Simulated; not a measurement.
# Run report: Mo₂N, single-point calculation

The run: single-point calculation of Mo₂N (slab, 6 atoms in the cell). Method and program: DFT PBE+D3(BJ), scalar-relativistic, plane waves, PAW, PAW set soft_1, no spin polarisation.

Figures and captions count atoms from 1; the log counts them from 0 in places.

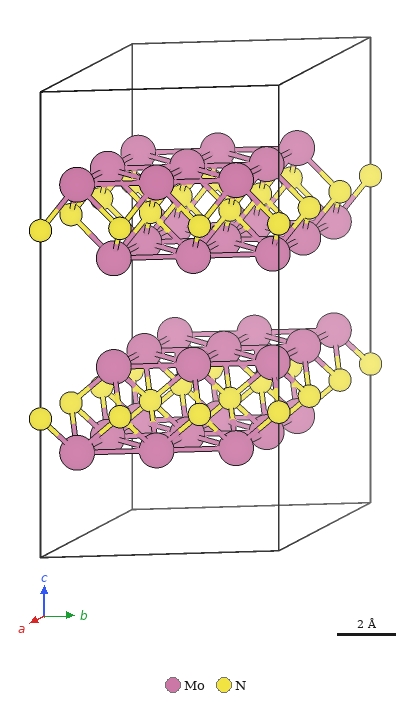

*The structure (ball-and-stick view of the 3 × 3 repeat of the cell, with the vacuum cut short, seen slightly off an axis). An atom can appear more than once, as a periodic image.*

### Input file
```yaml
crystal:
  lattice:
    - [2.771671825, 0.0, 0.0]
    - [-1.3858359125, 2.4003382114, 0.0]
    - [0.0, 0.0, 23.14174696]
  atoms:
    - { symbol: Mo, position: [0.3333333333, 0.6666666667, 0.3163492148] }
    - { symbol: Mo, position: [0.6666666667, 0.3333333333, 0.1944537726] }
    - { symbol: "N", position: [0.0, 0.0, 0.2554014937] }
    - { symbol: Mo, position: [0.6666666667, 0.3333333333, 0.6046106625] }
    - { symbol: Mo, position: [0.3333333333, 0.6666666667, 0.4827152202] }
    - { symbol: "N", position: [1.0, 1.0, 0.5436629413] }
basis:
  ecutwfc: 420
kpoints:
  mp_grid: { grid: [12, 12, 1] }
hamiltonian:
  xc: pbe
  pseudopotentials: { kind: paw, paw: { folder: soft_1 } }
  dispersion: d3bj
scf:
  occupations: { method: gaussian, width: 0.1 }
output:
  forces: true
  eigenvalues: true
  write_density: true
  write_potential: true
  elf: true
  volumetric_format: npy
efield:
  axis: 3
  dipole_correction: true
  ramp_width: 0.04
```

Machine: 2 threads of Arm Neoverse V2, 24 GiB of memory available, shared host.

Run as:
```bash
dft run input.yaml --threads 2 --pin off --max-ram 6144MiB --backend cpu --events-out ev --progress --plain --runs-dir out
```

### Log
```
Engine: dft, aarch64-unknown-linux-gnu
Pseudopotentials: kind: paw
Pseudopotential: Mo, paw, valence charge 14, recommended cutoff 420 eV (normal), [file]
Pseudopotential: N, paw, valence charge 5, recommended cutoff 420 eV (normal), [file]
Functional definition: PBE
  parameter kappa = 0.804
  parameter beta = 0.06672455060314922
  exchange = pbe_x(kappa = kappa, mu = beta*pi^2/3)
  correlation = pbe_c(beta = beta)
Crystal: 6 atoms, lattice volume = 153.961 Å³
Basis set: ecut = 420 eV, 3017 PW (Γ), exchange–correlation on 40×40×320 points (8 copies of the dense FFT grid, shifted against one another)
Bands: 40, of which v1, the nominal top of the filled ones, is band 33 counted from 1 (32 counted from 0)
Symmetry: 6 space group operations
k-points: 19 of 144 (time reversal used)
Non-local potential: Mo, projectors of the file, l = 0: 3, l = 1: 2, l = 2: 2, l = 3: 1
Non-local potential: N, projectors of the file, l = 0: 2, l = 1: 2, l = 2: 1
PAW form: soft (Blöchl's): semilocal exchange-correlation on the pseudo side does not see the compensation charge
PAW one-centre angular grid: Mo, 590 points (default); XC on 64 Gauss nodes
PAW one-centre angular grid: N, 110 points (default); XC on 64 Gauss nodes
Initial density: superposition of atomic densities (neutral atoms: chi_scale 0, normalization atom)
Initial wavefunctions: pseudopotential atomic-orbital guess
Functional: x = pbe(κ = 0.804, μ = 0.2195149727645171), c = pbe(β = 0.06672455060314922)
SCF iter   1: F=—  HF=-20598.000393 eV  |F-HF|=—  |Δ(HF+E_count)|=         —  Δρ=1.22e-1  dr2=3.11e1  ethr=3.10e-3  p=-0.000 e·Å  D=-7.80e-7 V/Å  ΔV_dip=0.00 eV  dr2_dipole=6.50e-6  V_vac-E_F(+/−)=5.81/5.81 eV  ⟨swp⟩=7.8  Hψ=3751  notcnv=0
efield: sawtooth ramp at fractional position 0.8795 (placed from the atoms, in the widest stretch of the axis that holds none; the zero of the levels goes with the place), width 0.0400; the density the first Hamiltonian is built on has a dipole p = -0.000 e·Å; the dipole correction subtracts the counter field D = -7.80e-7 V/Å, which shifts the + side's vacuum level by +0.00 eV against the − side's; the planar-averaged density in the ramp window peaks in size at 2.2e-6 e/Å³
preconditioner: auto → LDOS  [metal: Δε(μ)=0.040 eV  Ē_g=7.820 eV  σ=0.100 eV  W_gap=0.22  n_scr=16 (ndim 8)  ℏωp=17.4 eV  f_vac=0.417  D(μ)=4.83/eV (n_scr^D=16)  β→1.0]
SCF iter   2: F=—  HF=-20592.091870 eV  |F-HF|=—  |Δ(HF+E_count)|=    5.91e0  Δρ=7.56e-2  dr2=1.58e1  ethr=3.10e-3  p=-0.000 e·Å  D=-5.24e-4 V/Å  ΔV_dip=0.01 eV  dr2_dipole=5.30e-4  V_vac-E_F(+/−)=5.87/5.86 eV  ⟨swp⟩=4.0  Hψ=2097  notcnv=0  defer=39
SCF iter   3: F=—  HF=-20590.750061 eV  |F-HF|=—  |Δ(HF+E_count)|=    1.34e0  Δρ=1.33e-2  dr2=4.86e-1  ethr=3.10e-3  p=0.000 e·Å  D=8.46e-5 V/Å  ΔV_dip=-0.00 eV  dr2_dipole=2.67e-5  V_vac-E_F(+/−)=5.42/5.43 eV  ⟨swp⟩=3.5  Hψ=1761  notcnv=0  defer=33
SCF iter   4: F=—  HF=-20590.694735 eV  |F-HF|=—  |Δ(HF+E_count)|=   5.53e-2  Δρ=4.34e-3  dr2=1.00e-1  ethr=7.37e-4  p=0.000 e·Å  D=4.41e-5 V/Å  ΔV_dip=-0.00 eV  dr2_dipole=6.01e-6  V_vac-E_F(+/−)=5.28/5.29 eV  ⟨swp⟩=3.4  Hψ=1795  notcnv=0  defer=28
SCF iter   5: F=—  HF=-20590.685100 eV  |F-HF|=—  |Δ(HF+E_count)|=   9.64e-3  Δρ=1.59e-3  dr2=7.81e-3  ethr=1.51e-4  p=0.000 e·Å  D=7.57e-5 V/Å  ΔV_dip=-0.00 eV  dr2_dipole=3.75e-6  V_vac-E_F(+/−)=5.23/5.23 eV  ⟨swp⟩=2.4  Hψ=1088  notcnv=0  defer=28
SCF iter   6: F=—  HF=-20590.684478 eV  |F-HF|=—  |Δ(HF+E_count)|=   6.22e-4  Δρ=4.27e-4  dr2=1.62e-3  ethr=1.18e-5  p=0.000 e·Å  D=2.96e-5 V/Å  ΔV_dip=-0.00 eV  dr2_dipole=2.24e-7  V_vac-E_F(+/−)=5.19/5.19 eV  ⟨swp⟩=2.9  Hψ=1358  notcnv=0  defer=28
SCF iter   7: F=—  HF=-20590.684491 eV  |F-HF|=—  |Δ(HF+E_count)|=   1.36e-5  Δρ=1.20e-4  dr2=4.74e-5  ethr=2.45e-6  p=0.000 e·Å  D=1.81e-5 V/Å  ΔV_dip=-0.00 eV  dr2_dipole=1.51e-7  V_vac-E_F(+/−)=5.17/5.17 eV  ⟨swp⟩=1.6  Hψ=839  notcnv=0  defer=28
SCF iter   8: F=—  HF=-20590.684498 eV  |F-HF|=—  |Δ(HF+E_count)|=   6.87e-6  Δρ=4.23e-5  dr2=6.77e-6  ethr=7.18e-8  p=0.000 e·Å  D=9.94e-6 V/Å  ΔV_dip=-0.00 eV  dr2_dipole=7.14e-12  V_vac-E_F(+/−)=5.16/5.16 eV  ⟨swp⟩=2.5  Hψ=1243  notcnv=0  defer=28
SCF iter   9: F=—  HF=-20590.684499 eV  |F-HF|=—  |Δ(HF+E_count)|=   1.20e-6  Δρ=1.60e-5  dr2=2.40e-6  ethr=1.03e-8  p=0.000 e·Å  D=3.47e-6 V/Å  ΔV_dip=-0.00 eV  dr2_dipole=1.25e-8  V_vac-E_F(+/−)=5.16/5.16 eV  ⟨swp⟩=3.1  Hψ=1255  notcnv=0  defer=28
SCF iter  10: F=-20590.684499 eV  HF=-20590.684499 eV  |F-HF|=1.29e-8  |Δ(HF+E_count)|=   4.10e-8  Δρ=4.27e-6  dr2=8.25e-8  ethr=1.52e-10  p=0.000 e·Å  D=7.02e-7 V/Å  ΔV_dip=-0.00 eV  dr2_dipole=4.68e-10  V_vac-E_F(+/−)=5.16/5.16 eV  ⟨swp⟩=19.1  Hψ=7695  notcnv=0
SCF 1 converged in 10 iterations: F = -20590.684499 eV  dr2 = 8.25e-8
  greatest PAW one-centre occupation: 0.999 electrons in one spin orbital (limit 2), on the Mo atom at site 3 (counted from 0), in its partial waves of l = 0
```

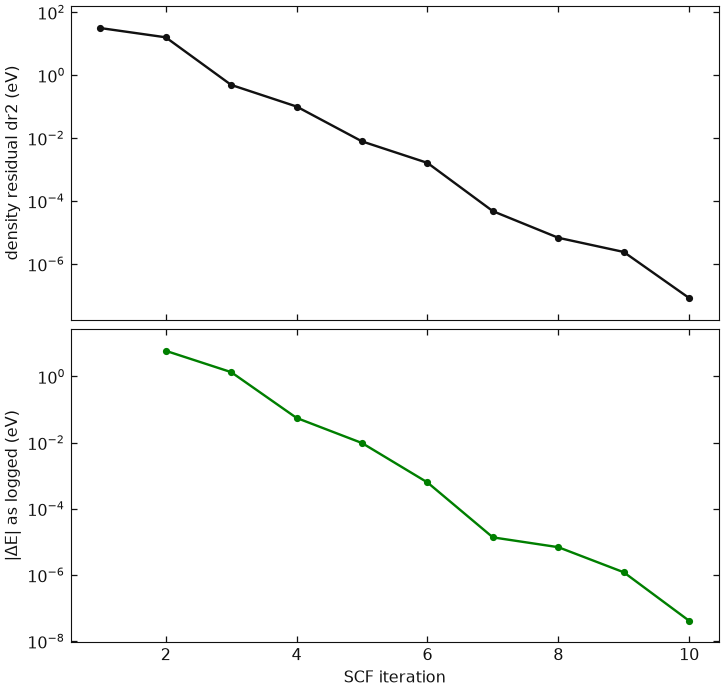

*Convergence of the self-consistent field: density residual dr2 and size of the energy change against the SCF iteration.*

The residual falls at every step.

```
WARN: The output density's exchange-correlation potential varies sharply where the density is thin. Do not read a vacuum level from v_tot or v_xc, or from such a field of the output density. On a cell that repeats whose density bears no net charge and no dipole along the vacuum's axis use v_es (v_loc + v_h of the components); under efield.dipole_correction with no amplitude use v_es + v_field, which holds any external_charges[].barrier, or the levels of the report's work_function block, which leave it out; under a non-zero efield.amplitude the vacuum is tilted and has no level; on a cell that repeats and bears such a dipole with no correction it is tilted too, and efield.dipole_correction with no amplitude gives each side of its ramp a level where efield: is served; in a cell that repeats whose density bears a net charge (total_charge, or a fill off its count) it is curved and has none; of a slab under crystal.periodic whose density bears no net charge use v_es, which has a level on each side, short of where the two are joined; of another it falls or rises all the way out and has none; of a slab beside external_charges read slab_vacuum_level instead, which it has where they leave it neutral. The grid or the basis barely resolves most such structure, and the values can differ between equally converged runs; as a rule a tighter scf.convergence.dr2_threshold does not remove it. Where the density itself ripples (under the LDA too) a higher basis.ecutwfc lessens it. The files hold the spikes' plane waves up to the density's cutoff. Files: v_tot_of_output_density and the like, and their columns of v_z.tsv (output.write_potential); v_xc_of_output_density and the like, and their columns of v_comp_z.tsv (output.write_potential_components). Measured: with its Gaussian average of σ = 0.25 Å subtracted twice, the exchange-correlation potential is over 0.1 eV at 659 of the grid points where the equally averaged density (valence and model cores) is under 1e-3 e/Å³, and 0.958 eV at the most among them, at an averaged density of 2.6e-7 e/Å³. The input density's (outcome.potential() and, of a run that writes arrays, v_tot and v_xc) is over 0.1 eV, so measured, at 75 points of its own thin density, 0.224 eV at the most. See output.write_potential in the manual, Limitations
SCF converged after 10 iterations
Free energy (F): -20590.684499 eV
Harris-Foulkes:  -20590.684499 eV  (|F-HF|=1.29e-8)
Internal energy: -20590.667214 eV  (E = F + TS)
E sigma→0 (E₀):  -20590.675857 eV
Entropy (-TS):   -0.017285 eV (-2.881 meV/atom)
Fermi energy:    7.102532 eV
Dipole field:    D = -0.000032 V/Å  (p = -0.000028 e·Å, saw-weighted, corrected)
Work function:   Φ+ = 5.1559 eV   Φ− = 5.1551 eV
Levels:          The Fermi level and band energies are counted from a zero that moves with the ramp; work functions are not
--- Per-component energies (eV) ---
  E_band       = -1050.775488
  E_kinetic    = 1944.741249
  E_local      = -53802.194600  (includes V_loc(G=0)·N_el)
  E_nonlocal   = 666.457956
  E_hartree    = 25921.793271
  E_xc         = -819.685635
  E_vxc        = -1024.170036  (∫ρ·V_xc dr)
  E_paw        = -13103.567832  (= ΣΔE_a)
  E_vpaw       = -679.132868  (= ΣTr[D̂ρ^β])
  E_aug_tail   = 0.002006  (compensation charges beyond the density's cutoff)
  E_efield     = 0.000000  (sawtooth field / dipole correction)
  E_vefield    = 0.000000  (∫n·V_field dr)
  E_ewald      = 18604.152445
  E_disp       = -2.366075  (pairwise vdW)
  E_smearing   = -0.017285  (= −TS)
  E_closure    = 0.000000  (closes the sum)
  Σ components = -20590.684499   (vs F -20590.684499, Δ=0.00e0)
--- Forces (eV/Å), atoms counted from 1 ---
  atom   1  Mo     0.00000000     0.00000000     0.76494562
  atom   2  Mo     0.00000000    -0.00000000    -0.00328440
  atom   3  N     -0.00000000     0.00000000     0.05998111
  atom   4  Mo     0.00000000    -0.00000000     0.00328457
  atom   5  Mo    -0.00000000     0.00000000    -0.76493920
  atom   6  N     -0.00000000     0.00000000    -0.05995950
  max |Σ_I F_I| component: 2.82e-5 eV/Å
--- Band table (eV; the first three rows and the last of 19) ---
  k-point 0: bands = ["-54.4685", "-54.4681", "-54.4310", "-54.4309", "-28.9037", "-28.8969", "-28.5756", "-28.5696", "-27.8259", "-27.8259", "-27.8255", "-27.8255", "-27.7975", "-27.7975", "-27.7975", "-27.7975", "-9.8823", "-9.8767", "-0.7608", "-0.7213", "2.5547", "2.5547", "2.5565", "2.5565", "2.8665", "2.9284", "4.4612", "5.9058", "5.9058", "5.9124", "5.9124", "6.1334", "6.1371", "6.4952", "6.5158", "7.5296", "7.5296", "7.5438", "7.5438", "8.1533"]
  k-point 1: bands = ["-54.4555", "-54.4551", "-54.4186", "-54.4185", "-28.8845", "-28.8777", "-28.5653", "-28.5594", "-27.9143", "-27.9138", "-27.8843", "-27.8842", "-27.8465", "-27.8461", "-27.8160", "-27.8159", "-9.8116", "-9.8067", "-0.5745", "-0.5400", "2.1683", "2.2017", "2.5603", "2.5621", "3.0845", "3.1496", "4.5599", "5.3458", "5.3570", "6.1413", "6.1479", "6.1550", "6.1578", "6.5518", "6.5741", "7.2210", "7.3372", "7.4196", "7.4382", "8.2275"]
  k-point 2: bands = ["-54.4198", "-54.4194", "-54.3845", "-54.3844", "-28.8323", "-28.8259", "-28.5381", "-28.5325", "-28.1510", "-28.1502", "-28.1159", "-28.1157", "-27.9020", "-27.9016", "-27.8664", "-27.8663", "-9.6241", "-9.6206", "-0.1489", "-0.1284", "1.3270", "1.3752", "2.5256", "2.5275", "3.5212", "3.6091", "4.6178", "4.8095", "4.8453", "5.7772", "5.8883", "6.4334", "6.6573", "6.8222", "6.8291", "7.0938", "7.3036", "7.4774", "7.5014", "8.4756"]
  k-point 18: bands = ["-54.2452", "-54.2448", "-54.2191", "-54.2191", "-28.7576", "-28.7569", "-28.6865", "-28.6855", "-28.6664", "-28.6660", "-28.6638", "-28.6628", "-28.4674", "-28.4588", "-28.4373", "-28.4372", "-8.7282", "-8.7276", "-0.1952", "-0.1945", "-0.1823", "-0.1769", "0.5067", "0.5091", "5.3032", "5.3693", "5.5316", "5.5735", "5.5778", "5.6544", "5.7054", "5.9049", "7.5242", "7.7155", "7.8566", "7.9395", "8.9008", "8.9908", "9.1814", "9.2375"]
```

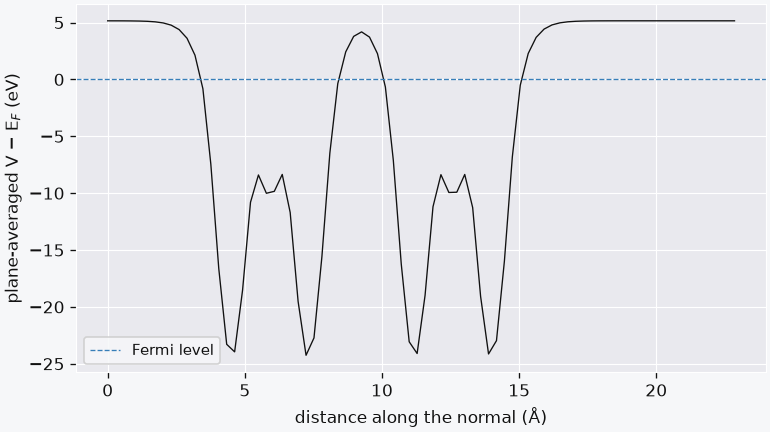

*Plane average of the electrostatic potential energy of an electron across the cell, from the Fermi level.*

The vacuum level lies 5.16 eV above the Fermi level.

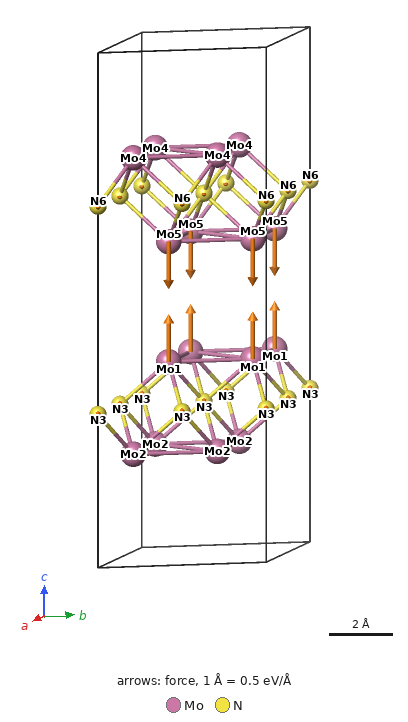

*Forces on the atoms as orange arrows (ball-and-stick view of the 2 × 2 repeat of the cell, with the vacuum cut short, seen slightly off an axis; atoms are numbered from 1 in the order of the input); the smallest are left out.*

The largest act on Mo1, Mo5 (0.76 eV/Å). The geometry is not a stationary point of this energy.

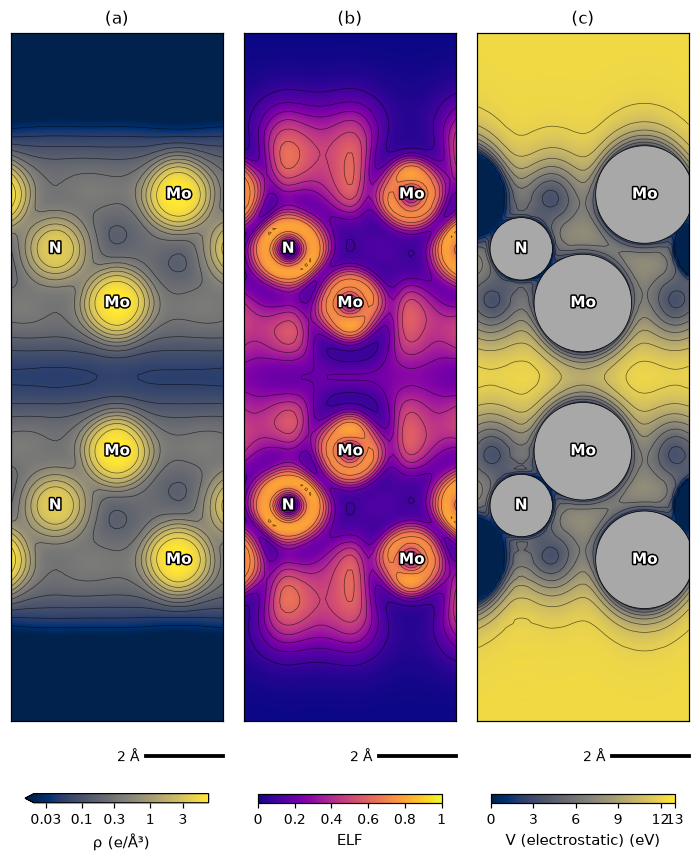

*(a) valence charge density (pseudo); (b) electron localisation function; (c) electrostatic potential energy of an electron on the (110) plane of the calculation cell, a cut from vacuum to vacuum. Grey discs, where drawn, cover atomic cores.*

Mo–N (2.13 Å): ρ at the midpoint is about 0.67 e/Å³; the ELF peaks at about 0.80 in the valence shell of N, 0.6 Å from its nucleus, and drops to about 0.20 between the two atoms; no shared pair; the contact is polar. The density dies away to nearly zero in the vacuum. The strong features right at Mo lie inside the PAW spheres (semicore, d or f shells) and say nothing about bonding. In a PAW calculation such maps are meaningful between the atoms, not at the nuclei.

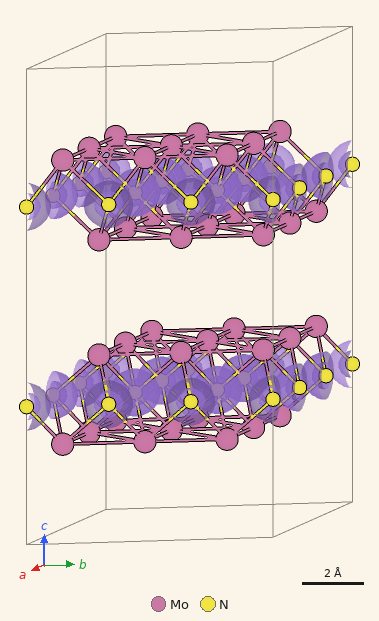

*Isosurface of the ELF at 0.7 (purple), seen slightly off an axis. Core shells and regions of very low density are left out. Sticks mark near contacts.*

Along the contacts the grid gives the following. Mo–N (2.13 Å): the ELF peaks at about 0.80 in the valence shell of N, 0.6 Å from its nucleus, and drops to about 0.20 between the two atoms (a polar contact without a shared pair, in a metal). Mo–Mo (2.77 Å): the ELF is about 0.30 at the midpoint; no localised pair between them.

### Results in brief

| quantity | value |
| --- | --- |
| outcome | converged |
| electrons treated | 66 |
| free energy | −20590.6845 eV |
| work function, top face | 5.16 eV |
| work function, bottom face | 5.16 eV |
| Fermi energy | 7.103 eV |
| gap on the k-point mesh | none (metallic) |
| work function (upper face) | 5.16 eV |
| largest force (length of the vector) | 0.765 eV/Å |
| wall time | 9.8 s (CPU time 19 s) |
| peak memory | 0.4 GiB |

### Notes

The program warns: the exchange-correlation potential is rough where the density is thin.
